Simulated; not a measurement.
**ZrSe2 (2H monolayer): band gap by G0W0 on PBE**

How far does one-shot GW move the PBE gap of ZrSe2 (2H monolayer)?

Program: an electronic-structure code. Level of theory: PBE, then G0W0 on it, plane waves, PAW. Results are calculated unless marked as measured.

**1. Set-up**

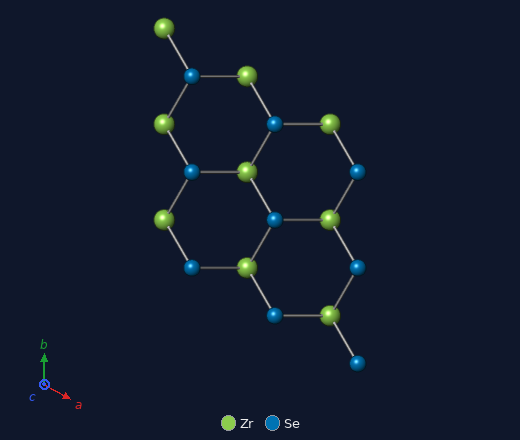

Start, viewed from above; zirconium green, selenium blue. 3×3×1 cells are drawn.

The cell holds 3 atoms: 1 Zr and 2 Se. Its edges and angles: a = 3.860 Å, b = 3.860 Å, c = 34.700 Å, α = 90.0°, β = 90.0°, γ = 120.0°. Vacuum lies along c.

The start is a generated structure, not a measured one. The Coulomb interaction is cut off across the vacuum.

**2. Relaxation**

The structure is relaxed first.

This step: DFT, PBE, plane waves, PAW; PAW set soft_1.

Input file input.yaml:

```yaml
crystal:
  lattice:
    - [3.85954778, 0.0, 0.0]
    - [-1.92977389, 3.3424664246, 0.0]
    - [0.0, 0.0, 34.7]
  atoms:
    - { symbol: Zr, position: [0.3333333333, 0.6666666667, 0.5] }
    - { symbol: Se, position: [0.6666666667, 0.3333333333, 0.5542993856] }
    - { symbol: Se, position: [0.6666666667, 0.3333333333, 0.4457006144] }
  periodic: [true, true, false]
kpoints:
  mp_grid: { grid: [6, 6, 1] }
hamiltonian:
  xc: pbe
  pseudopotentials: { kind: paw, paw: { folder: soft_1 } }
scf:
  occupations: { method: fermi_dirac, width: 0.02 }
relax:
  f_tol: 0.01
  max_steps: 100
  cell: {}
```

Command:

```bash
> dft run input.yaml --threads 4 --pin off --max-ram 17510MiB --backend cpu --events-out ev --progress --plain --runs-dir out
```

Numbers of over 12 decimals in the logs are rounded to 6 here.

What it wrote:

```text
Engine: dft, aarch64-unknown-linux-gnu
Pseudopotentials: kind: paw
Pseudopotential: Zr, paw, valence charge 12, recommended cutoff 420 eV (normal), soft_1/Zr.paw
Pseudopotential: Se, paw, valence charge 16, recommended cutoff 420 eV (normal), soft_1/Se.paw
Functional definition: PBE
  parameter kappa = 0.804
  parameter beta = 0.066725
  exchange = pbe_x(kappa = kappa, mu = beta*pi^2/3)
  correlation = pbe_c(beta = beta)
Crystal: 3 atoms, lattice volume = 447.644 Å³
Basis set: ecut = 420 eV, 8839 PW (Γ), exchange–correlation on 54×54×480 points (8 copies of the dense FFT grid, shifted against one another)
Bands: 27, of which v1, the nominal top of the filled ones, is band 22 counted from 1 (21 counted from 0)
Symmetry: 12 space group operations
Space group: P-6m2 (ITA 187), of the structure as read, at distance tolerance 7.6e-5 Å
k-points: 7 of 36 (time reversal used)
Non-local potential: Zr, projectors of the file, l = 0: 3, l = 1: 2, l = 2: 2, l = 3: 1
Non-local potential: Se, projectors of the file, l = 0: 2, l = 1: 2, l = 2: 3, l = 3: 1
PAW form: soft (Blöchl's): semilocal exchange-correlation on the pseudo side does not see the compensation charge
PAW one-centre angular grid: Zr, 590 points (default); XC on 64 Gauss nodes
PAW one-centre angular grid: Se, 590 points (default); XC on 64 Gauss nodes
Initial density: superposition of atomic densities (neutral atoms: chi_scale 0, normalization atom)
Initial wavefunctions: pseudopotential atomic-orbital guess
Functional: x = pbe(κ = 0.804, μ = 0.219515), c = pbe(β = 0.066725)
SCF iter   1: F=—  HF=-15125.697577 eV  |F-HF|=—  |Δ(HF+E_count)|=         —  Δρ=1.80e-2  dr2=3.44e0  ethr=3.10e-3  ⟨swp⟩=13.9  Hψ=1128  notcnv=0
preconditioner: auto → Resta (q_TF=auto, 1.853 Å⁻¹)  ε∞=1.9  [insulator: Δε(μ)=1.370 eV  Ē_g=7.510 eV  σ=0.020 eV  W_gap=1.00  n_scr=20 (ndim 8)  ℏωp=7.0 eV  f_vac=0.778  D(μ)=0.00/eV (n_scr^D=0)  ε∞_Penn≈1.9  vacuum switching on, ρ_ref=4.1e-3 e/Å³]
SCF iter   2: F=—  HF=-15125.558201 eV  |F-HF|=—  |Δ(HF+E_count)|=   1.39e-1  Δρ=1.65e-2  dr2=4.97e0  ethr=3.10e-3  ⟨swp⟩=4.7  Hψ=458  notcnv=0  defer=7
SCF iter   3: F=—  HF=-15125.036705 eV  |F-HF|=—  |Δ(HF+E_count)|=   5.21e-1  Δρ=6.79e-3  dr2=3.53e-1  ethr=3.10e-3  ⟨swp⟩=3.0  Hψ=317  notcnv=0  defer=7
SCF iter   4: F=—  HF=-15124.990965 eV  |F-HF|=—  |Δ(HF+E_count)|=   4.57e-2  Δρ=1.89e-3  dr2=1.43e-2  ethr=8.01e-4  ⟨swp⟩=3.1  Hψ=308  notcnv=0  defer=5
SCF iter   5: F=—  HF=-15124.993945 eV  |F-HF|=—  |Δ(HF+E_count)|=   2.98e-3  Δρ=5.31e-4  dr2=1.54e-3  ethr=3.25e-5  ⟨swp⟩=3.0  Hψ=410  notcnv=0  defer=5
SCF iter   6: F=—  HF=-15124.994128 eV  |F-HF|=—  |Δ(HF+E_count)|=   1.83e-4  Δρ=2.76e-4  dr2=7.55e-4  ethr=3.50e-6  ⟨swp⟩=3.0  Hψ=403  notcnv=0  defer=5
SCF iter   7: F=—  HF=-15124.993923 eV  |F-HF|=—  |Δ(HF+E_count)|=   2.05e-4  Δρ=9.54e-5  dr2=9.54e-5  ethr=1.71e-6  ⟨swp⟩=3.4  Hψ=376  notcnv=0  defer=5
SCF iter   8: F=—  HF=-15124.993939 eV  |F-HF|=—  |Δ(HF+E_count)|=   1.62e-5  Δρ=8.38e-6  dr2=3.42e-7  ethr=2.17e-7  ⟨swp⟩=3.1  Hψ=374  notcnv=0  defer=5
SCF iter   9: F=-15124.993939 eV  HF=-15124.993939 eV  |F-HF|=9.36e-9  |Δ(HF+E_count)|=   1.22e-7  Δρ=2.28e-6  dr2=2.71e-8  ethr=2.27e-10  ⟨swp⟩=7.3  Hψ=850  notcnv=0
SCF 1 converged in 9 iterations: F = -15124.993939 eV  dr2 = 2.71e-8
  greatest PAW one-centre occupation: 1.000 electrons in one spin orbital (limit 2), on the Se atom at site 2 (counted from 0), in its partial waves of l = 2
relax step   1: F+E_penalty+E_count = -15124.99393916 eV  Δ(F+E_penalty+E_count) = +0.000e0 eV  max|allowed force component| = 2.223e0 eV/Å  Δτ_max = 0.0000 Å  P = -5.473 N/m  Ω = 447.644 Å³  fix = [c, alpha, beta]  reactions: c +0.000 N/m  (9 SCF iters, dr2 threshold 1.00e-7 eV, accepted)
[...]
relax step   2: F+E_penalty+E_count = -15125.57668825 eV  Δ(F+E_penalty+E_count) = -5.827e-1 eV  max|allowed force component| = 3.828e-1 eV/Å  Δτ_max = 0.1966 Å  P = -3.486 N/m  Ω = 442.472 Å³  energy of the carried Pulay correction = +3.365e-5 eV  fix = [c, alpha, beta]  reactions: c +0.000 N/m  (7 SCF iters, dr2 threshold 3.00e-7 eV, accepted)
[...]
relax step   3: F+E_penalty+E_count = -15125.66714514 eV  Δ(F+E_penalty+E_count) = -9.046e-2 eV  max|allowed force component| = 2.423e-1 eV/Å  Δτ_max = 0.0259 Å  P = -0.380 N/m  Ω = 418.749 Å³  energy of the carried Pulay correction = +1.931e-4 eV  fix = [c, alpha, beta]  reactions: c +0.000 N/m  (7 SCF iters, dr2 threshold 3.00e-7 eV, accepted)
[...]
relax step   4: F+E_penalty+E_count = -15125.67537503 eV  Δ(F+E_penalty+E_count) = -8.230e-3 eV  max|allowed force component| = 2.105e-2 eV/Å  Δτ_max = 0.0283 Å  P = +0.066 N/m  Ω = 412.030 Å³  energy of the carried Pulay correction = +2.399e-4 eV  fix = [c, alpha, beta]  reactions: c +0.000 N/m  (6 SCF iters, dr2 threshold 3.00e-7 eV, accepted)
[...]
relax step   5: F+E_penalty+E_count = -15125.67546932 eV  Δ(F+E_penalty+E_count) = -9.430e-5 eV  max|allowed force component| = 7.901e-4 eV/Å  Δτ_max = 0.0025 Å  P = -0.004 N/m  Ω = 412.836 Å³  energy of the carried Pulay correction = +2.343e-4 eV  fix = [c, alpha, beta]  reactions: c +0.000 N/m  (5 SCF iters, dr2 threshold 2.77e-8 eV, accepted)
[...]
relax step   6: F+E_penalty+E_count = -15125.67515861 eV  Δ(F+E_penalty+E_count) = +3.107e-4 eV  max|allowed force component| = 6.617e-4 eV/Å  Δτ_max = 0.0000 Å  P = -0.003 N/m  Ω = 412.836 Å³  fix = [c, alpha, beta]  reactions: c +0.000 N/m  stress off target by 3.01e-3 N/m on what of the cell is left free  SCF on the basis re-selected at this cell (its energy is not comparable with the rows above)  (7 SCF iters)
basis re-selected at this cell: Δ(F+E_penalty+E_count) = +3.107e-4 eV, ΔP = +0.001 N/m vs the last step (what re-selecting the basis moved, of the pressure what is left beyond the Pulay correction that the steps carried, after the strain that the cell walked since its last selection, with what the two solves' SCF thresholds leave and, on support functions, any second-order correction that the steps lacked; it is no measure of the basis error at this ecutwfc). The dense FFT grid was sized anew with the basis: this SCF ran on 25×25×240 points, the steps before it on 27×27×240, so part of this shift can come from that change (see relax.cell in the input reference). [rest of the remark cut]
SCF converged after 7 iterations
Free energy (F): -15125.675159 eV
Harris-Foulkes:  -15125.675159 eV  (|F-HF|=1.26e-10)
Internal energy: -15125.675159 eV  (E = F + TS)
E sigma→0 (E₀):  -15125.675159 eV
Fermi energy:    -5.922688 eV
--- Per-component energies (eV) ---
  E_band       = -1527.643689
  E_kinetic    = 536.747481
  E_local      = -108060.626052  (includes V_loc(G=0)·N_el)
  E_nonlocal   = -635.448236
  E_hartree    = 53732.947951
  E_xc         = -325.373374
  E_vxc        = -364.042168  (∫ρ·V_xc dr)
  E_paw        = -7223.625692  (= ΣΔE_a)
  E_vpaw       = -470.170374  (= ΣTr[D̂ρ^β])
  E_aug_tail   = -0.000764  (compensation charges beyond the density's cutoff)
  E_ewald      = 46849.703526
  E_smearing   = -0.000000  (= −TS)
  E_closure    = -0.000000  (closes the sum)
  Σ components = -15125.675159   (vs F -15125.675159, Δ=0.00e0)
--- Forces (eV/Å), atoms counted from 1 ---
  atom   1  Zr    -0.00000000     0.00000000     0.00000000
  atom   2  Se    -0.00000000    -0.00000000    -0.00066165
  atom   3  Se    -0.00000000    -0.00000000     0.00066165
  max |Σ_I F_I| component: 1.97e-17 eV/Å
--- 2D stress c σ (N/m, compression-positive) ---
       -0.003013      -0.000000      -0.000000
        0.000000      -0.003013       0.000000
        0.000000       0.000000       0.000000
  P = ½ c Tr σ = -0.0030 N/m
--- Relaxed structure (5 steps of the walk, 5 accepted, 1 SCFs on fresh bases) ---
  F+E_penalty+E_count = -15125.67515861 eV   max|allowed force component| = 6.617e-4 eV/Å   (the final SCF, on the basis selected at the relaxed cell)
  cell:  # Å, volume = 412.8357 Å³
    - [3.706454, 0, 0.0]
    - [-1.853227, 3.209883, 0.0]
    - [0.0, 0.0, 34.7]
  atoms:
    - { symbol: Zr, position: [0.333333, 0.666667, 0.500000] }
    - { symbol: Se, position: [0.666667, 0.333333, 0.548631] }
    - { symbol: Se, position: [0.666667, 0.333333, 0.451369] }
```

Run time: 8.6 s. Hardware: 4 threads of Arm Neoverse V2, shared host; peak memory 0.68 GiB.

Relaxation path:

```
step  energy less that of the first step (eV)  largest force component (eV/Å)  volume (Å³)
   1                                   0.0000                          2.2228       447.64
   2                                  -0.5827                          0.3828       442.47
   3                                  -0.6732                          0.2423       418.75
   4                                  -0.6814                          0.0210       412.03
   5                                  -0.6815                          0.0008       412.84
  6*                                  -0.6812                          0.0007       412.84
```

Relaxation steps marked * repeat the geometry before them on a plane-wave basis chosen anew for their cell, so energy and pressure can jump there.

Forces are held to the 12 operations that the run works with; a distortion that breaks them can't arise in this run.

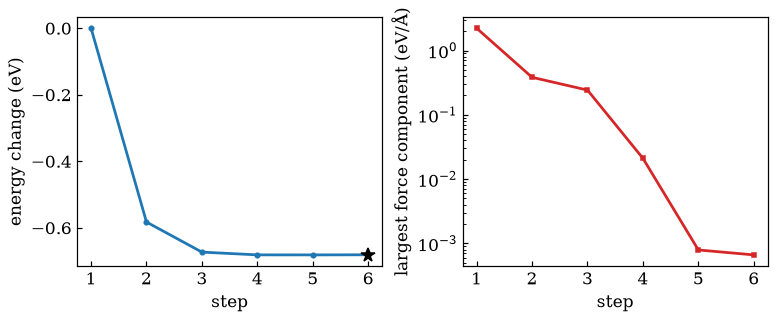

Energy and largest force along the relaxation. Stars mark steps on a basis chosen anew.

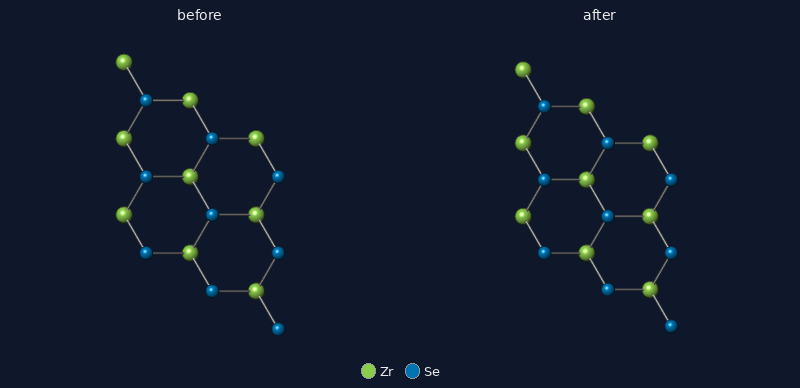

Before and after, at one scale.

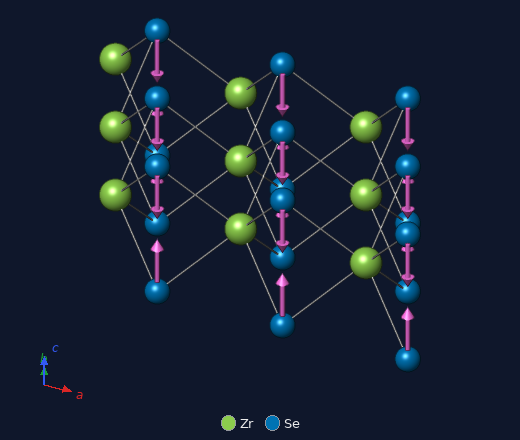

Displacements in the relaxation, exaggerated, measured against the changing cell; the longest in the cell stands for 0.20 Å. 3×3×1 cells are drawn.

```
cell as run  before  after  change
      a (Å)   3.860  3.706  -4.0 %
      b (Å)   3.860  3.706  -4.0 %
```

The atoms that moved most (Å, along periodic axes as changes of fractional coordinates times the final cell, across vacuum about the mean position):

```
atom     dx     dy      dz  length
 Se3  0.000  0.000   0.197   0.197
 Se2  0.000  0.000  -0.197   0.197
```

Final coordinates:

```cif
data_structure
_symmetry_space_group_name_H-M 'P 1'
_symmetry_Int_Tables_number 1
_cell_length_a 3.7065
_cell_length_b 3.7065
_cell_length_c 34.7000
_cell_angle_alpha 90.000
_cell_angle_beta 90.000
_cell_angle_gamma 120.000
_cell_volume 412.84
loop_
_atom_site_label
_atom_site_type_symbol
_atom_site_fract_x
_atom_site_fract_y
_atom_site_fract_z
_atom_site_occupancy
Zr1 Zr 0.33333 0.66667 0.50000 1
Se2 Se 0.66667 0.33333 0.54863 1
Se3 Se 0.66667 0.33333 0.45137 1
```

**3. Bands along the symmetry lines**

Levels along a band path and on the mesh show where this functional puts the band edges.

The cell differs from the one that the last finished run ended in (c 34.700 → 29.900 Å).

Input file input.yaml:

```yaml
crystal:
  lattice:
    - [3.706453634, 0.0, 0.0]
    - [-1.853226817, 3.209883005, 0.0]
    - [0.0, 0.0, 29.9]
  atoms:
    - { symbol: Zr, position: [0.3333333333, 0.6666666667, 0.5] }
    - { symbol: Se, position: [0.6666666667, 0.3333333333, 0.5564375631] }
    - { symbol: Se, position: [0.6666666667, 0.3333333333, 0.4435624369] }
  periodic: [true, true, false]
kpoints:
  mp_grid: { grid: [6, 6, 1] }
  band_path:
    path:
      - [0, 0, 0]
      - [0.5, 0, 0]
      - [0.3333333333333, 0.3333333333333, 0]
      - [0, 0, 0]
    npoints: 10
hamiltonian:
  xc: pbe
  pseudopotentials: { kind: paw, paw: { folder: soft_1 } }
scf:
  occupations: { method: fermi_dirac, width: 0.02 }
  n_extra_bands: 5
output:
  eigenvalues: true
  forces: true
  stress: true
  write_density: true
  write_potential: true
  elf: true
  volumetric_format: npy
```

What it wrote:

```text
[...]
Crystal: 3 atoms, lattice volume = 355.729 Å³
Basis set: ecut = 420 eV, 6999 PW (Γ), exchange–correlation on 50×50×400 points (8 copies of the dense FFT grid, shifted against one another)
Bands: 27, of which v1, the nominal top of the filled ones, is band 22 counted from 1 (21 counted from 0)
Symmetry: 12 space group operations
[...]
k-points: 7 of 36 (time reversal used)
[...]
SCF iter   1: F=—  HF=-15126.159667 eV  |F-HF|=—  |Δ(HF+E_count)|=         —  Δρ=1.80e-2  dr2=1.83e0  ethr=3.10e-3  ⟨swp⟩=13.3  Hψ=1179  notcnv=0
[...]
SCF iter   8: F=-15125.675162 eV  HF=-15125.675162 eV  |F-HF|=2.72e-9  |Δ(HF+E_count)|=   2.68e-7  Δρ=5.91e-6  dr2=7.56e-8  ethr=2.27e-10  ⟨swp⟩=22.3  Hψ=2007  notcnv=0
SCF 1 converged in 8 iterations: F = -15125.675162 eV  dr2 = 7.56e-8
[...]
NSCF: frozen V_eff on 31 k-points
SCF converged after 8 iterations
Free energy (F): -15125.675162 eV
[...]
Internal energy: -15125.675162 eV  (E = F + TS)
E sigma→0 (E₀):  -15125.675162 eV
Fermi energy:    -5.922476 eV
[...]
--- Forces (eV/Å), atoms counted from 1 ---
  atom   1  Zr     0.00000000    -0.00000000    -0.00000000
  atom   2  Se     0.00000000    -0.00000000    -0.00069336
  atom   3  Se     0.00000000    -0.00000000     0.00069336
  max |Σ_I F_I| component: 7.63e-17 eV/Å
--- 2D stress c σ (N/m, compression-positive) ---
       -0.002934       0.000000       0.000000
        0.000000      -0.002934       0.000000
        0.000000       0.000000       0.000000
  P = ½ c Tr σ = -0.0029 N/m
--- Band table (eV; the first three rows and the last of 7) ---
  k-point 0: bands = [... 18 lower, -7.4938, -6.6790, -6.6003, -6.6003, -4.2903, -2.7575, -2.7575, -2.6267, ... 1 higher]
  k-point 1: bands = [... 18 lower, -7.5617, -7.2824, -7.0136, -6.3892, -4.7492, -2.8733, -2.8367, -2.8148, ... 1 higher]
  k-point 2: bands = [... 18 lower, -8.6397, -7.6268, -6.8844, -6.6372, -5.4702, -2.9096, -2.6155, -2.2528, ... 1 higher]
  k-point 6: bands = [... 18 lower, -8.7587, -8.5635, -7.7989, -6.9168, -4.8085, -3.5147, -1.8066, -1.7622, ... 1 higher]
```

Elapsed: 3.9 s, on 4 threads; peak memory 0.64 GiB.

In the SCF lines HF is the Harris–Foulkes energy and dr2 the Hartree energy of the density residual, in eV; the loop may stop once dr2 is under the threshold and the program's other checks hold. Hψ counts applications of the Hamiltonian.

Numbers from this step:

* filled bands: 22
* gap: 0.7959 eV
* valence top at: k = (0.100, 0.100, 0.000)
* conduction bottom at: k = (0.400, 0.000, 0.000)
* least direct gap: 1.096 eV
* cell height: 29.9 Å
* thickness between outer atoms: 3.375 Å
* ionisation potential (top face): 6.308 eV
* electron affinity (top face): 5.512 eV

Over mesh and path the gap is 0.796 eV, from k = (0.100, 0.100, 0.000) to k = (0.400, 0.000, 0.000). The least direct gap found is 1.096 eV, at k = (0.167, 0.167, 0.000). On the 6×6×1 mesh alone the same run gives 0.909 eV, so that mesh misses an edge of PBE: 0.909 − 0.796 = +0.113 eV.

The electronic bands at the labelled points (eV, zero at the top of the highest nominally filled band):

```
point  band 19  band 20  band 21  band 22  band 23  band 24  band 25  band 26
    Γ    -1.19    -0.37    -0.29    -0.29     2.02     3.55     3.55     3.68
    M    -2.41    -1.57    -0.42    -0.41     0.85     3.53     3.85     4.43
    K    -2.45    -2.26    -1.49    -0.61     1.50     2.79     4.50     4.55
    Γ    -1.19    -0.37    -0.29    -0.29     2.02     3.55     3.55     3.68
```

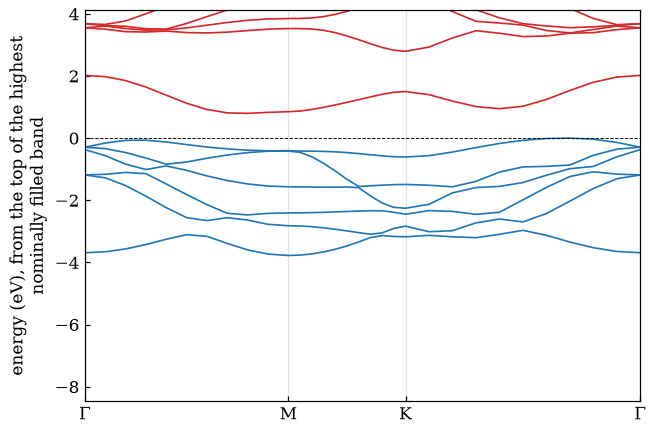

Electronic bands along the path; lines of filled and empty bands in two colours.

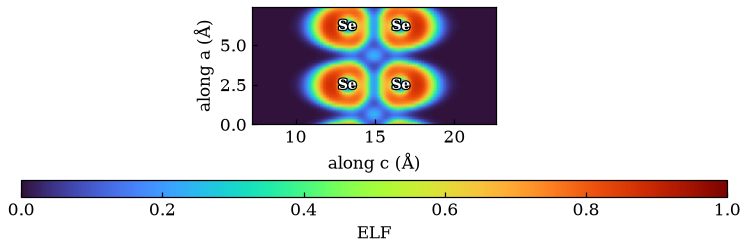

ELF in the ca plane at fractional y = 0.333, with atoms of Se within 0.2 Å of it. It is the smooth field of the valence electrons, not physical close to the nuclei. The far vacuum is left out of the map.

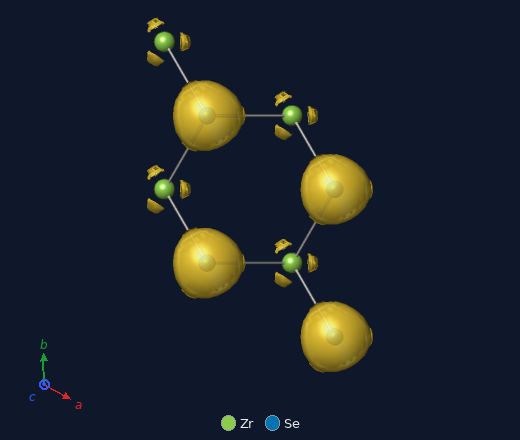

Surface of ELF = 0.8. 2×2×1 cells are drawn.

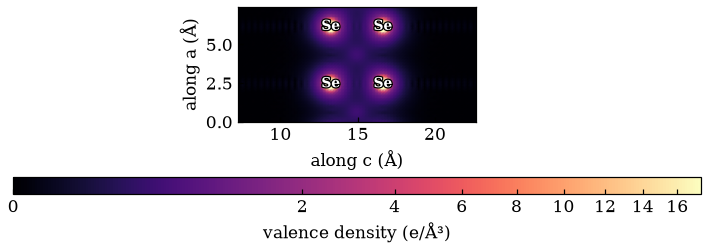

Valence density in the ca plane at fractional y = 0.333, with atoms of Se within 0.2 Å of it. It is the smooth field of the valence electrons, not physical close to the nuclei. The colour scale is stretched toward low values. The far vacuum is left out of the map.

(Continued in part 2 of 2.)

[Paths, hosts, dates, memory and timing lines, banners, echoed tables and standing remarks are left out of the program output.]

[Logs are printed without paths, hosts, clocks, repeated set-up lines and the standing remarks that a program may print on its own settings, such as how far it seeks lower states.]

[Runs of the session that timed out or met a known fault of the program may be left out.]

[Cells called generated may have been cut or substituted from an entry of the Crystallography Open Database or the Materials Project.]

[Hosts, paths, dates, database ids (printed as entryN), source tags and the programs' standing remarks are cut or masked in the printed files.]
